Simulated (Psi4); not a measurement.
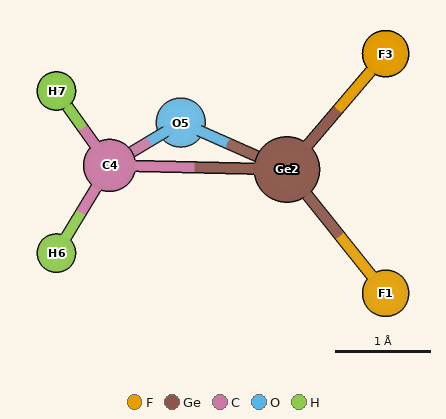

Figure 1. The input geometry (ball-and-stick view, seen at an oblique angle; atoms are numbered from 1 in the order of the input). Sticks mark near contacts. Bond lengths as drawn: C–Ge 1.87 Å, C–H 1.09 Å, C–O 1.47 Å, F–Ge 1.71 Å and Ge–O 1.78 Å.

# Run report: CH₂F₂GeO, single-point calculation

- system: CH₂F₂GeO
- method: r2SCAN/def2-TZVPP, RKS (Psi4 1.11)

The geometry comes from this level: PBE0-D4/def2-TZVP.

Output:
```
=> Loading Basis Set <=

    Name: DEF2-TZVPP
    Role: ORBITAL
    Keyword: BASIS

         ---------------------------------------------------------
                                   SCF
                              RKS Reference
                        1 Threads,   1525 MiB Core
         ---------------------------------------------------------

  ==> Geometry <==

    Molecular point group: c1
    Full point group: C1

    Geometry (in Angstrom), charge = 0, multiplicity = 1:

       Center              X                  Y                   Z               Mass
    ------------   -----------------  -----------------  -----------------  -----------------
         F           -0.905118306330    -1.491623402785    -0.068268385162    18.998403162730
         GE          -0.044918306330    -0.030223402785     0.129331614838    73.921177761000
         F            1.376481693670    -0.481123402785     0.960431614838    18.998403162730
         C           -0.587018306330     1.692076597215    -0.360168385162    12.000000000000
         O            0.195181693670     0.933676597215    -1.349868385162    15.994914619570
         H           -1.621318306330     1.877876597215    -0.644168385162     1.007825032230
         H           -0.077818306330     2.561576597215     0.051831614838     1.007825032230

  Running in c1 symmetry.

  Rotational constants: A =      0.18775  B =      0.11755  C =      0.08628 [cm^-1]
  Rotational constants: A =   5628.65034  B =   3524.18025  C =   2586.63706 [MHz]
  Nuclear repulsion =  413.712418990930814

  Charge       = 0
  Multiplicity = 1
  Electrons    = 66
  Nalpha       = 33
  Nbeta        = 33

  ==> Algorithm <==

  SCF Algorithm Type is DF.
  DIIS enabled.
  MOM disabled.
  Fractional occupation disabled.
  Guess Type is SAD.
  Energy threshold   = 1.00e-06
  Density threshold  = 1.00e-06
  Integral threshold = 1.00e-12

  ==> Primary Basis <==

  Basis Set: DEF2-TZVPP
    Blend: DEF2-TZVPP
    Number of shells: 72
    Number of basis functions: 200
    Number of Cartesian functions: 229
    Spherical Harmonics?: true
    Max angular momentum: 3

  ==> DFT Potential <==

   => LibXC <=

    Version 7.1.2

   => Composite Functional: R2SCAN <=

    r2SCAN Meta-GGA XC Functional  (0.1021/acs.jpclett.0c02405)

    Deriv               =              1
    GGA                 =           TRUE
    Meta                =           TRUE

    Exchange Hybrid     =          FALSE
    MP2 Hybrid          =          FALSE

   => Exchange Functionals <=

    1.0000   XC_MGGA_X_R2SCAN

   => Correlation Functionals <=

    1.0000   XC_MGGA_C_R2SCAN

   => LibXC Density Thresholds  <==

    XC_MGGA_C_R2SCAN:  1.00E-15
    XC_MGGA_X_R2SCAN:  1.00E-11

   => Molecular Quadrature <=

    Radial Scheme          =       TREUTLER
    Pruning Scheme         =           NONE
    Nuclear Scheme         =       TREUTLER

    Blocking Scheme        =         OCTREE
    BS radius alpha        =              1
    Pruning alpha          =              1
    Radial Points          =             75
    Spherical Points       =            302
    Total Points           =         151438
    Total Blocks           =           1173
    Max Points             =            255
    Max Functions          =            193
    Weights Tolerance      =       1.00E-15

   => Loading Basis Set <=

    Name: (DEF2-TZVPP AUX)
    Role: JKFIT
    Keyword: DF_BASIS_SCF

  ==> Integral Setup <==

  DFHelper Memory: AOs need 0.185 GiB; user supplied 0.185 GiB.
  SCF_SUBTYPE=INCORE selected. In-core MEM_DF algorithm will be used.
  Using in-core AOs.

  ==> MemDFJK: Density-Fitted J/K Matrices <==

    J tasked:                   Yes
    K tasked:                    No
    wK tasked:                   No
    Memory [MiB]:               189
    Algorithm:                 Core
    Schwarz Cutoff:           1E-12
    Mask sparsity (%):       4.9100
    Fitting Condition:        1E-10

   => Auxiliary Basis Set <=

  Basis Set: (DEF2-TZVPP AUX)
    Blend: DEF2-UNIVERSAL-JKFIT
    Number of shells: 172
    Number of basis functions: 608
    Number of Cartesian functions: 779
    Spherical Harmonics?: true
    Max angular momentum: 5

  Cached 50.0% of DFT collocation blocks in 0.741 [GiB].

  Minimum eigenvalue in the overlap matrix is 4.9517208455E-04.
  Reciprocal condition number of the overlap matrix is 7.0797569120E-05.
    Using symmetric orthogonalization.

  ==> Pre-Iterations <==

  SCF Guess: Superposition of Atomic Densities via on-the-fly atomic UHF (no occupation information).

   -------------------------
    Irrep   Nso     Nmo
   -------------------------
     A        200     200
   -------------------------
    Total     200     200
   -------------------------

  ==> Iterations <==

                           Total Energy        Delta E     RMS |[F,P]|

   @DF-RKS iter SAD: -2387.98439798057234   -2.38798e+03   0.00000e+00
   @DF-RKS iter   1: -2389.77946829533676   -1.79507e+00   1.52008e-02 ADIIS/DIIS/SHIFT
   @DF-RKS iter   2: -2389.73246885850131    4.69994e-02   1.82061e-02 ADIIS/DIIS/SHIFT
   @DF-RKS iter   3: -2391.16819401156636   -1.43573e+00   2.81665e-03 ADIIS/DIIS
   @DF-RKS iter   4: -2391.21392178532187   -4.57278e-02   1.28624e-03 ADIIS/DIIS
   @DF-RKS iter   5: -2391.23333650640552   -1.94147e-02   7.20711e-04 ADIIS/DIIS
   @DF-RKS iter   6: -2391.24039724993509   -7.06074e-03   1.31460e-04 ADIIS/DIIS
   @DF-RKS iter   7: -2391.24054189684466   -1.44647e-04   6.37326e-05 DIIS
   @DF-RKS iter   8: -2391.24061491402699   -7.30172e-05   9.22890e-06 DIIS
   @DF-RKS iter   9: -2391.24061567230365   -7.58277e-07   5.14583e-06 DIIS
   @DF-RKS iter  10: -2391.24061615267283   -4.80369e-07   8.90698e-07 DIIS
  Energy and wave function converged.

  ==> Post-Iterations <==

   Electrons on quadrature grid:
      Ntotal   =   66.0000424764 ; deviation = 4.248e-05

    Orbital Energies [Eh]
    ---------------------

    Doubly Occupied:

       1A   -398.221682     2A    -49.656190     3A    -44.147509
       4A    -44.146648     5A    -44.145220     6A    -24.498665
       7A    -24.498651     8A    -18.971831     9A    -10.129338
      10A     -6.235495    11A     -4.388021    12A     -4.387809
      13A     -4.384248    14A     -1.229531    15A     -1.218525
      16A     -1.205155    17A     -1.198716    18A     -1.198329
      19A     -1.141660    20A     -1.113131    21A     -0.982695
      22A     -0.647502    23A     -0.544001    24A     -0.469612
      25A     -0.452657    26A     -0.436822    27A     -0.420479
      28A     -0.406670    29A     -0.393694    30A     -0.385773
      31A     -0.384858    32A     -0.274729    33A     -0.261112

    Virtual:

      34A     -0.098215    35A      0.001227    36A      0.026615
      37A      0.062770    38A      0.067231    39A      0.110152
      40A      0.138112    41A      0.195616    42A      0.219963
      43A      0.248619    44A      0.255607    45A      0.268199
      46A      0.279530    47A      0.288395    48A      0.334455
      49A      0.351050    50A      0.375404    51A      0.383957
      52A      0.424033    53A      0.465216    54A      0.470177
      55A      0.492313    56A      0.552532    57A      0.569597
      58A      0.612217    59A      0.636130    60A      0.657744
      61A      0.657923    62A      0.690475    63A      0.725688
      64A      0.768860    65A      0.770566    66A      0.808426
      67A      0.855305    68A      0.870983    69A      0.874694
      70A      0.918054    71A      0.927674    72A      0.938607
      73A      0.960313    74A      0.975511    75A      0.983436
      76A      1.002590    77A      1.016793    78A      1.088359
      79A      1.117241    80A      1.119369    81A      1.177067
      82A      1.181980    83A      1.258522    84A      1.306135
      85A      1.311651    86A      1.383205    87A      1.429906
      88A      1.487556    89A      1.511223    90A      1.519547
      91A      1.583000    92A      1.648293    93A      1.684919
      94A      1.868810    95A      1.877478    96A      1.976468
      97A      2.000828    98A      2.017099    99A      2.024586
     100A      2.061166   101A      2.097327   102A      2.172117
     103A      2.284377   104A      2.352033   105A      2.388679
     106A      2.421538   107A      2.439903   108A      2.520360
     109A      2.576784   110A      2.627621   111A      2.657112
     112A      2.677446   113A      2.685287   114A      2.702428
     115A      2.757445   116A      2.784270   117A      2.797064
     118A      2.857049   119A      2.867405   120A      2.932216
     121A      3.025460   122A      3.070380   123A      3.086786
     124A      3.105816   125A      3.153793   126A      3.193464
     127A      3.246066   128A      3.314041   129A      3.346518
     130A      3.378638   131A      3.391373   132A      3.426421
     133A      3.523860   134A      3.536275   135A      3.568492
     136A      3.587518   137A      3.674626   138A      3.687657
     139A      3.728981   140A      3.823196   141A      3.922938
     142A      4.041108   143A      4.051823   144A      4.093878
     145A      4.159058   146A      4.207930   147A      4.267271
     148A      4.315187   149A      4.630061   150A      4.659232
     151A      4.685291   152A      4.770623   153A      4.927624
     154A      4.967260   155A      5.104423   156A      5.139937
     157A      5.223368   158A      5.364411   159A      5.390775
     160A      5.416518   161A      5.503609   162A      5.522945
     163A      5.610497   164A      5.809094   165A      6.053122
     166A      6.075757   167A      6.520107   168A      6.631317
     169A      6.679774   170A      6.888774   171A      6.911730
     172A      6.939418   173A      6.946188   174A      6.950486
     175A      6.951125   176A      6.951425   177A      6.956485
     178A      6.966666   179A      6.993836   180A      6.996168
     181A      7.014990   182A      7.037710   183A      7.039278
     184A      7.096423   185A      7.131888   186A      7.452107
     187A      8.323431   188A      8.347671   189A      8.371500
     190A      8.389261   191A      8.597154   192A      8.621548
     193A      8.677850   194A      8.715300   195A      8.974053
     196A      8.987045   197A     23.092104   198A     43.825543
     199A     57.008584   200A     57.015574

    Final Occupation by Irrep:
              A
    DOCC [    33 ]
    NA   [    33 ]
    NB   [    33 ]

  @DF-RKS Final Energy: -2391.24061615267283

   => Energetics <=

    Nuclear Repulsion Energy =            413.7124189909308143
    One-Electron Energy =               -4153.6348467293992144
    Two-Electron Energy =                1463.4192147213648241
    DFT Exchange-Correlation Energy =    -114.7374031355695081
    Empirical Dispersion Energy =           0.0000000000000000
    VV10 Nonlocal Energy =                  0.0000000000000000
    Total Energy =                      -2391.2406161526728283

Computation Completed

Properties will be evaluated at   0.000000,   0.000000,   0.000000 [a0]

Properties computed using the SCF density matrix

 Multipole Moments:

 ------------------------------------------------------------------------------------
     Multipole            Electronic (a.u.)      Nuclear  (a.u.)        Total (a.u.)
 ------------------------------------------------------------------------------------

 L = 1.  Multiply by 2.5417464519 to convert [e a0] to [Debye]
 Dipole X            :          1.0664553           -1.6155424           -0.5490871
 Dipole Y            :         -5.5524638            6.3106561            0.7581924
 Dipole Z            :          3.0890460           -2.6157843            0.4732618
 Magnitude           :                                                    1.0489657

 ------------------------------------------------------------------------------------

	total time  =         83 seconds =       1.38 minutes
```

Standard output:
```
E = -2391.240616153
```

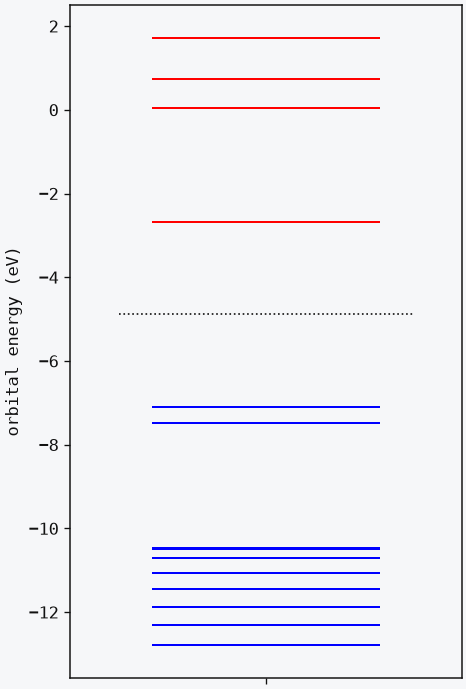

Figure 2. Orbital energies near the frontier; the dotted line parts filled from empty levels, and levels within 0.02 eV of each other stand side by side. Highest filled −7.11 eV, lowest empty −2.67 eV, 4.44 eV apart.

This output came from the following input.

The input (job.py):
```python
import psi4

psi4.set_memory('1600 MB')
psi4.set_num_threads(1)
psi4.core.set_output_file('ch2f2geo.out', False)

geom = psi4.geometry("""
F     -0.658600    -2.224500     0.108200
Ge     0.201600    -0.763100     0.305800
F      1.623000    -1.214000     1.136900
C     -0.340500     0.959200    -0.183700
O      0.441700     0.200800    -1.173400
H     -1.374800     1.145000    -0.467700
H      0.168700     1.828700     0.228300
symmetry c1
""")

psi4.set_options({
    'basis': 'def2-TZVPP',
    'reference': 'rks',
    'scf_type': 'df',
    'level_shift': 0.5,
})

e, wfn = psi4.energy('r2scan', return_wfn=True)
print('E =', round(e, 9))
```

Launch command:
```bash
python job.py
```

Summary:

- outcome: converged
- total energy: −2391.240616 hartree
- basis functions: 200
- HOMO: −7.11 eV
- LUMO: −2.67 eV
- dipole moment: 2.67 D
- hardware: 1 thread of AMD EPYC 7571, 16 GiB of memory available, shared host
- wall time: 86 s
- peak memory: 1.2 GiB
